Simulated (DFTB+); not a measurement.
# C$_{5}$H$_{7}$NO: geometry relaxation

C$_{5}$H$_{7}$NO, computed with DFTB2, R-SCC (DFTB+ 25.1).

The geometry: force field.

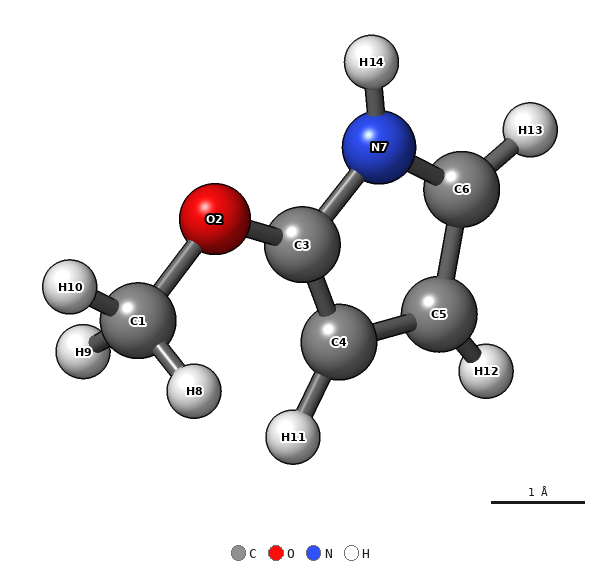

Fig. 1: The starting structure (ball-and-stick view, seen at a tilt; atoms are numbered from 1 in the order of the input). Bond lengths as drawn: C–C 1.29 to 1.43 Å, C–H 1.04 to 1.16 Å, C–N 1.38 to 1.39 Å, C–O 1.36 to 1.45 Å and H–N 0.98 Å.

## Results in brief

```tsv
quantity	value
outcome	converged
Mermin free energy	−16.890936 hartree
basis functions	35
largest force	0.474 eV/Å
HOMO	−4.69 eV
LUMO	0.42 eV
dipole moment	1.39 D
hardware	1 thread of Intel Xeon (Granite Rapids), 32 GiB of memory available, shared host
peak memory	0.071 GiB
```

## Notes

Settings chosen away from the usual ones: gtol. These settings are looser than, or depart from, a standard set-up, so the numbers are not reference values for this system.

## Input (dftb_in.hsd)
```
Geometry = xyzFormat {
  <<< "geo.xyz"
}

Driver = GeometryOptimisation {
  Optimiser = Rational {}
  MaxSteps = 200
  Convergence {
    GradElem = 0.01
  }
  AppendGeometries = Yes
}

Hamiltonian = DFTB {
  SCC = Yes
  SlaterKosterFiles = Type2FileNames {
    Prefix = "slakos/"
    Separator = ""
    Suffix = ".spl"
    LowerCaseTypeName = Yes
  }
  MaxAngularMomentum {
    C = "p"
    O = "p"
    N = "p"
    H = "s"
  }
  SCCTolerance = 1e-08
}

Analysis {
  PrintForces = Yes
}

Options {
  WriteResultsTag = Yes
}

ParserOptions {
  ParserVersion = 14
}
```

## File geo.xyz
```
14

C      0.467900    -1.340500     1.964900
O      0.923800    -0.164400     1.259000
C      0.250300     0.167600     0.125700
C     -0.729300    -0.337300    -0.545500
C     -1.010500     0.446200    -1.710000
C     -0.049900     1.452200    -1.686900
N      0.754100     1.253700    -0.568800
H      0.524300    -2.178500     1.325700
H     -0.609000    -1.108900     2.319300
H      1.036600    -1.449900     2.867900
H     -1.399800    -1.208000    -0.228400
H     -1.762900     0.333400    -2.425600
H      0.101000     2.274400    -2.387900
H      1.490500     1.830900    -0.280600
```

Command:
```bash
dftb+ > output.log
```

## Log
```
|  DFTB+ development version (commit: a23bfb2)

Reading input file 'dftb_in.hsd'
Parser version: 14

--------------------------------------------------------------------------------
Reading SK-files:
./slakos/cc.spl
./slakos/co.spl
./slakos/cn.spl
./slakos/ch.spl
./slakos/oo.spl
./slakos/on.spl
./slakos/oh.spl
./slakos/nn.spl
./slakos/nh.spl
./slakos/hh.spl
Done.

Processed input in HSD format written to 'dftb_pin.hsd'

Starting initialization...
--------------------------------------------------------------------------------
OpenMP threads:              1
Chosen random seed:          932450561
Current stacksize:           unlimited
Mode:                        Geometry optimisation relaxation
Self consistent charges:     Yes
SCC-tolerance:                 0.100000E-07
Max. scc iterations:                    100
Shell resolved Hubbard:      No
Spin polarisation:           No
Nr. of up electrons:            19.000000
Nr. of down electrons:          19.000000
Periodic boundaries:         No
Electronic solver:           Relatively robust
Mixer:                       Broyden mixer
Mixing parameter:                  0.200000
Nr. of chrg. vec. in memory:            100
Max. SCC-cycles:                        100
Max. nr. of geometry steps:             200
Electronic temperature:              0.100000E-07 H      0.272114E-06 eV
Initial charges:             Set automatically (system chrg:   0.000E+00)
Included shells:             C:  s, p
                             O:  s, p
                             N:  s, p
                             H:  s
Extra options:
                             Mulliken analysis
                             Force calculation
Force type                   original

--------------------------------------------------------------------------------

***  Geometry step: 0

 iSCC Total electronic   Diff electronic      SCC error
    1   -0.17477597E+02    0.00000000E+00    0.43629229E+00
    2   -0.17488474E+02   -0.17477597E+02    0.29964987E+00
    3   -0.17495717E+02   -0.10876854E-01    0.84862560E-01
    4   -0.17496087E+02   -0.72427731E-02    0.12187344E-01
    5   -0.17496094E+02   -0.37035218E-03    0.81897034E-02
    6   -0.17496098E+02   -0.72638388E-05    0.16330348E-02
    7   -0.17496099E+02   -0.41577073E-05    0.15451361E-03
    8   -0.17496099E+02   -0.23664020E-06    0.74000075E-04
    9   -0.17496099E+02   -0.35527528E-08    0.17555426E-04
   10   -0.17496099E+02   -0.12126655E-08    0.29611449E-05
   11   -0.17496099E+02   -0.88995478E-10    0.48001539E-06
   12   -0.17496099E+02   -0.69277917E-12    0.29982714E-06
   13   -0.17496099E+02   -0.14210855E-13    0.22299101E-07
   14   -0.17496099E+02   -0.14210855E-13    0.21690577E-08

Total Energy:                      -16.8653596355 H         -458.9298 eV
Extrapolated to 0K:                -16.8653596355 H         -458.9298 eV
Total Mermin free energy:          -16.8653596355 H         -458.9298 eV
Force related energy:              -16.8653596355 H         -458.9298 eV

total energy  -1.6865360E+01 H       energy change -1.6865360E+01 H
gradient norm  2.6268199E-01 H/a0    max. gradient  1.4710731E-01 H/a0
step length    0.0000000E+00 a0      max. step      0.0000000E+00 a0

--------------------------------------------------------------------------------

***  Geometry step: 1

 iSCC Total electronic   Diff electronic      SCC error
    1   -0.17474692E+02    0.00000000E+00    0.11097005E+00
    2   -0.17475162E+02    0.21406264E-01    0.68109416E-01
    3   -0.17475365E+02   -0.47010848E-03    0.16509394E-01
    4   -0.17475390E+02   -0.20245045E-03    0.18793796E-02
    5   -0.17475390E+02   -0.25054666E-04    0.11403352E-02
    6   -0.17475390E+02   -0.20724383E-06    0.15674849E-03
    7   -0.17475390E+02   -0.91654030E-07    0.46446338E-04
    8   -0.17475390E+02   -0.41157975E-08    0.83443303E-05
    9   -0.17475390E+02   -0.14225066E-09    0.35340071E-05
   10   -0.17475390E+02   -0.36664005E-11    0.47062749E-06
   11   -0.17475390E+02   -0.22026825E-11    0.72004333E-07
   12   -0.17475390E+02   -0.24868996E-13    0.23643504E-07
   13   -0.17475390E+02   -0.71054274E-14    0.18928339E-08

Total Energy:                      -16.8834588017 H         -459.4223 eV
Extrapolated to 0K:                -16.8834588017 H         -459.4223 eV
Total Mermin free energy:          -16.8834588017 H         -459.4223 eV
Force related energy:              -16.8834588017 H         -459.4223 eV

total energy  -1.6883459E+01 H       energy change -1.8099166E-02 H
gradient norm  1.3361375E-01 H/a0    max. gradient  6.4819764E-02 H/a0
step length    2.4669552E-01 a0      max. step      1.3815456E-01 a0

--------------------------------------------------------------------------------

***  Geometry step: 2

 iSCC Total electronic   Diff electronic      SCC error
    1   -0.17465068E+02    0.00000000E+00    0.59577147E-01
    2   -0.17465229E+02    0.10322676E-01    0.35422771E-01
    3   -0.17465290E+02   -0.16131032E-03    0.74293299E-02
    4   -0.17465293E+02   -0.61493491E-04    0.86889891E-03
    5   -0.17465293E+02   -0.28636211E-05    0.42753330E-03
    6   -0.17465293E+02   -0.78758568E-07    0.16886734E-03
    7   -0.17465293E+02   -0.11603245E-07    0.22086650E-04
    8   -0.17465293E+02   -0.13477859E-08    0.84807375E-05
    9   -0.17465293E+02   -0.12344969E-09    0.15527156E-05
   10   -0.17465293E+02   -0.27604585E-11    0.39821516E-06
   11   -0.17465293E+02   -0.92370556E-13    0.47386467E-07
   12   -0.17465293E+02   -0.28421709E-13    0.44477729E-08

Total Energy:                      -16.8901026413 H         -459.6031 eV
Extrapolated to 0K:                -16.8901026413 H         -459.6031 eV
Total Mermin free energy:          -16.8901026413 H         -459.6031 eV
Force related energy:              -16.8901026413 H         -459.6031 eV

total energy  -1.6890103E+01 H       energy change -6.6438396E-03 H
gradient norm  3.4836349E-02 H/a0    max. gradient  1.2633567E-02 H/a0
step length    8.4056655E-02 a0      max. step      3.8408590E-02 a0

--------------------------------------------------------------------------------

***  Geometry step: 3

 iSCC Total electronic   Diff electronic      SCC error
    1   -0.17458721E+02    0.00000000E+00    0.17215104E-01
    2   -0.17458734E+02    0.65725420E-02    0.11034954E-01
    3   -0.17458739E+02   -0.12906181E-04    0.19938661E-02
    4   -0.17458740E+02   -0.56701454E-05    0.27996458E-03
    5   -0.17458740E+02   -0.37500046E-06    0.12472286E-03
    6   -0.17458740E+02   -0.59445817E-08    0.43172104E-04
    7   -0.17458740E+02   -0.11446950E-08    0.10441890E-04
    8   -0.17458740E+02   -0.17211121E-09    0.18128096E-05
    9   -0.17458740E+02   -0.85869090E-11    0.16168142E-06
   10   -0.17458740E+02   -0.27711167E-12    0.11670367E-06
   11   -0.17458740E+02   -0.35527137E-14    0.17957872E-07
   12   -0.17458740E+02   -0.35527137E-14    0.96493147E-09

Total Energy:                      -16.8909359754 H         -459.6258 eV
Extrapolated to 0K:                -16.8909359754 H         -459.6258 eV
Total Mermin free energy:          -16.8909359754 H         -459.6258 eV
Force related energy:              -16.8909359754 H         -459.6258 eV

total energy  -1.6890936E+01 H       energy change -8.3333408E-04 H
gradient norm  1.9483057E-02 H/a0    max. gradient  8.6499032E-03 H/a0
step length    4.0976776E-02 a0      max. step      1.6690608E-02 a0

Geometry converged

--------------------------------------------------------------------------------
--------------------------------------------------------------------------------
SCC                                    +       0.02 ( 85.7%)       0.03 ( 93.5%)
--------------------------------------------------------------------------------
Missing                                +       0.00 ( 14.3%)       0.00 (  6.5%)
Total                                  =       0.03 (100.0%)       0.03 (100.0%)
--------------------------------------------------------------------------------
```

## File detailed.out
```
Fermi distribution function

Geometry optimization step: 3

********************************************************************************
 iSCC Total electronic   Diff electronic      SCC error
   12   -0.17458740E+02   -0.35527137E-14    0.96493147E-09
********************************************************************************

 Total charge:     0.00000000

 Atomic gross charges (e)
 Atom           Charge
    1       0.04148789
    2      -0.27214201
    3       0.24193935
    4      -0.24489519
    5      -0.12741701
    6      -0.11518133
    7      -0.07265501
    8       0.04619462
    9       0.04477862
   10       0.04561305
   11       0.07911407
   12       0.07251390
   13       0.07723948
   14       0.18340955

Nr. of electrons (up):     38.00000000
Atom populations (up)
 Atom       Population
    1       3.95851211
    2       6.27214201
    3       3.75806065
    4       4.24489519
    5       4.12741701
    6       4.11518133
    7       5.07265501
    8       0.95380538
    9       0.95522138
   10       0.95438695
   11       0.92088593
   12       0.92748610
   13       0.92276052
   14       0.81659045

l-shell populations (up)
 Atom Sh.   l       Population
    1   1   0       1.22506160
    1   2   1       2.73345051
    2   1   0       1.71815633
    2   2   1       4.55398568
    3   1   0       1.10102688
    3   2   1       2.65703377
    4   1   0       1.20909933
    4   2   1       3.03579586
    5   1   0       1.20633900
    5   2   1       2.92107801
    6   1   0       1.18610442
    6   2   1       2.92907690
    7   1   0       1.35089429
    7   2   1       3.72176072
    8   1   0       0.95380538
    9   1   0       0.95522138
   10   1   0       0.95438695
   11   1   0       0.92088593
   12   1   0       0.92748610
   13   1   0       0.92276052
   14   1   0       0.81659045

Orbital populations (up)
 Atom Sh.   l   m       Population  Label
    1   1   0   0       1.22506160  s
    1   2   1  -1       0.85158611  p_y
    1   2   1   0       0.93215277  p_z
    1   2   1   1       0.94971163  p_x
    2   1   0   0       1.71815633  s
    2   2   1  -1       1.49477013  p_y
    2   2   1   0       1.37418142  p_z
    2   2   1   1       1.68503413  p_x
    3   1   0   0       1.10102688  s
    3   2   1  -1       0.91140977  p_y
    3   2   1   0       0.80901737  p_z
    3   2   1   1       0.93660663  p_x
    4   1   0   0       1.20909933  s
    4   2   1  -1       1.02052198  p_y
    4   2   1   0       0.99546591  p_z
    4   2   1   1       1.01980797  p_x
    5   1   0   0       1.20633900  s
    5   2   1  -1       0.97334802  p_y
    5   2   1   0       0.96905744  p_z
    5   2   1   1       0.97867256  p_x
    6   1   0   0       1.18610442  s
    6   2   1  -1       1.00300022  p_y
    6   2   1   0       0.93483302  p_z
    6   2   1   1       0.99124366  p_x
    7   1   0   0       1.35089429  s
    7   2   1  -1       1.24522196  p_y
    7   2   1   0       1.21981877  p_z
    7   2   1   1       1.25671999  p_x
    8   1   0   0       0.95380538  s
    9   1   0   0       0.95522138  s
   10   1   0   0       0.95438695  s
   11   1   0   0       0.92088593  s
   12   1   0   0       0.92748610  s
   13   1   0   0       0.92276052  s
   14   1   0   0       0.81659045  s

Fermi level:                        -0.0784205759 H           -2.1339 eV
Band energy:                       -16.4548384149 H         -447.7589 eV
TS:                                  0.0000000000 H            0.0000 eV
Band free energy (E-TS):           -16.4548384149 H         -447.7589 eV
Extrapolated E(0K):                -16.4548384149 H         -447.7589 eV
Input / Output electrons (q):     38.0000000000     38.0000000000

Energy H0:                         -17.4772334822 H         -475.5797 eV
Energy SCC:                          0.0184937614 H            0.5032 eV
Total Electronic energy:           -17.4587397208 H         -475.0765 eV
Repulsive energy:                    0.5678037455 H           15.4507 eV
Total energy:                      -16.8909359754 H         -459.6258 eV
Extrapolated to 0:                 -16.8909359754 H         -459.6258 eV
Total Mermin free energy:          -16.8909359754 H         -459.6258 eV
Force related energy:              -16.8909359754 H         -459.6258 eV

Non-constrained calculation

SCC converged

Full geometry written in geo_end.{xyz|gen}

Total Forces
    1      0.003044362725      0.001116616583      0.000702185477
    2      0.004957452358      0.005911742741      0.001110264420
    3      0.008649903175     -0.000281573779      0.003189524444
    4     -0.006876651662     -0.001067826996      0.000120878436
    5     -0.002759299765     -0.001747189743     -0.000069243776
    6     -0.000100963284      0.000951989590     -0.003129954867
    7      0.000311726298      0.002335106149      0.003513630919
    8     -0.004616551345     -0.000386668279      0.002636809706
    9     -0.003519956486     -0.003264904753     -0.003535684338
   10      0.001419152187     -0.001477877916     -0.001031922341
   11     -0.002047868750     -0.004189009924     -0.000149996555
   12     -0.003315292445     -0.001090956741     -0.003741579969
   13      0.002325272818      0.000978524028      0.000445670567
   14      0.002528714176      0.002212029039     -0.000060582123

Maximal derivative component:        0.864990E-02 au

Dipole moment:    0.35446861    0.06376075    0.40999428 au
Dipole moment:    0.90096941    0.16206368    1.04210159 Debye

Geometry converged
```

## Trajectory as extended XYZ (Å, eV, eV/Å), 4 frames, from step=0 to step=3
```
14
Properties=species:S:1:pos:R:3 step=0 energy=-458.92982
C     0.4679   -1.3405    1.9649
O     0.9238   -0.1644    1.2590
C     0.2503    0.1676    0.1257
C    -0.7293   -0.3373   -0.5455
C    -1.0105    0.4462   -1.7100
C    -0.0499    1.4522   -1.6869
N     0.7541    1.2537   -0.5688
H     0.5243   -2.1785    1.3257
H    -0.6090   -1.1089    2.3193
H     1.0366   -1.4499    2.8679
H    -1.3998   -1.2080   -0.2284
H    -1.7629    0.3334   -2.4256
H     0.1010    2.2744   -2.3879
H     1.4905    1.8309   -0.2806
14
Properties=species:S:1:pos:R:3 step=1 energy=-459.42232
C     0.4459   -1.3166    1.9692
O     0.9352   -0.1663    1.2721
C     0.3013    0.1999    0.1455
C    -0.8024   -0.3871   -0.5717
C    -0.9869    0.4582   -1.6961
C    -0.0511    1.4495   -1.6870
N     0.7326    1.2432   -0.5790
H     0.5237   -2.1931    1.3178
H    -0.5998   -1.1158    2.3142
H     1.0445   -1.4516    2.8731
H    -1.3907   -1.1991   -0.2311
H    -1.7757    0.3299   -2.4368
H     0.1026    2.2755   -2.3878
H     1.5079    1.8443   -0.2736
14
Properties=species:S:1:pos:R:3 step=2 energy=-459.60311
C     0.4378   -1.3097    1.9694
O     0.9485   -0.1640    1.2847
C     0.2809    0.1873    0.1308
C    -0.7912   -0.3779   -0.5656
C    -0.9953    0.4505   -1.6966
C    -0.0475    1.4555   -1.6907
N     0.7408    1.2520   -0.5759
H     0.5220   -2.1976    1.3167
H    -0.5976   -1.1193    2.3114
H     1.0478   -1.4523    2.8744
H    -1.3952   -1.2053   -0.2296
H    -1.7775    0.3298   -2.4392
H     0.1037    2.2755   -2.3870
H     1.5097    1.8463   -0.2740
14
Properties=species:S:1:pos:R:3 step=3 energy=-459.62578
C     0.4362   -1.3070    1.9706
O     0.9573   -0.1582    1.2894
C     0.2764    0.1811    0.1258
C    -0.7882   -0.3756   -0.5594
C    -0.9979    0.4517   -1.7001
C    -0.0475    1.4528   -1.6897
N     0.7398    1.2551   -0.5758
H     0.5187   -2.2000    1.3176
H    -0.5991   -1.1226    2.3086
H     1.0498   -1.4532    2.8739
H    -1.3984   -1.2102   -0.2292
H    -1.7803    0.3289   -2.4423
H     0.1058    2.2779   -2.3880
H     1.5145    1.8503   -0.2729
```

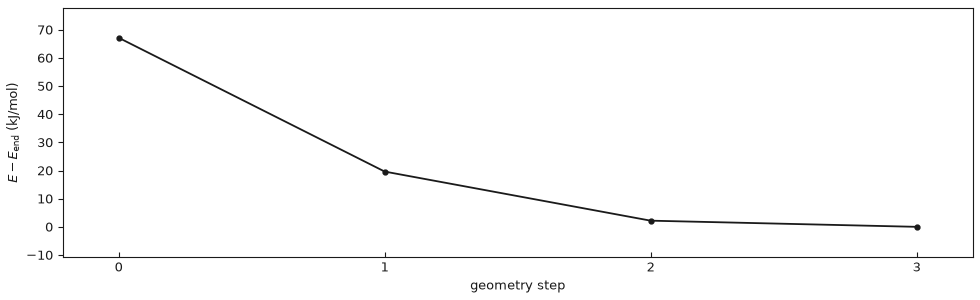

Fig. 2: Progress of the relaxation, step by step (steps are counted from 0).

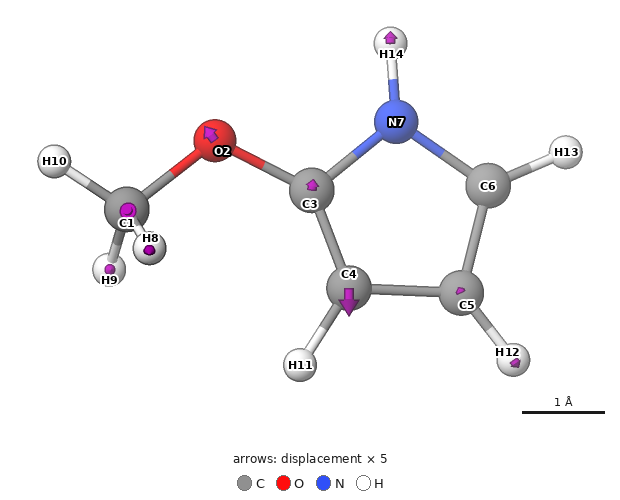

Fig. 3: The starting structure with the displacements as pink arrows, magnified 5 times (ball-and-stick view, seen at a tilt). The two geometries are laid on each other by the best rigid fit. C4 moves most after the best rigid fit: 0.072 Å. By element the largest moves are C 0.072 Å, O 0.046 Å, H 0.032 Å, N 0.016 Å. Among the contacts that change: C3–C4 1.290 → 1.383 Å, C4–H11 1.144 → 1.085 Å, C1–H8 1.055 → 1.109 Å, C1–H9 1.157 → 1.105 Å. Among the angles that change: C5–C4–H11 121.8° → 127.4°, C3–C4–C5 111.0° → 106.0°, O2–C1–H9 106.3° → 110.6°. After 3 geometry steps the energy has fallen by 67.2 kJ/mol. (Atoms are counted from 1 in the order of the input.)

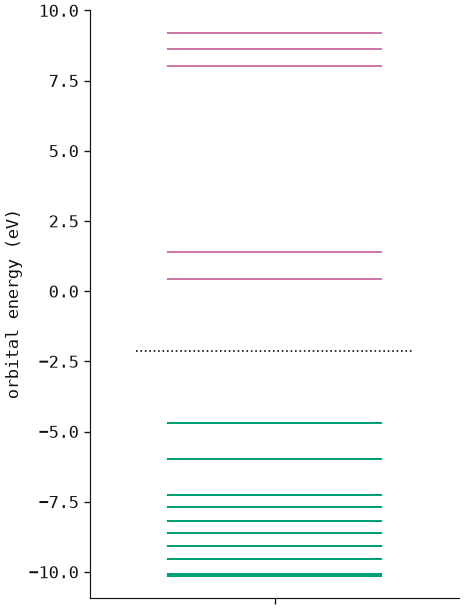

Fig. 4: Orbital energies near the frontier; the dotted line parts filled from empty levels, and levels within 0.02 eV of each other stand side by side. Highest filled −4.69 eV, lowest empty 0.42 eV, 5.11 eV apart.

Timing: the DFTB+ run behind this (14 atoms in its input) needed 0.1 s of wall time on one thread of Intel Xeon 6975P-C (Granite Rapids). The machine was shared, so the time is rough.
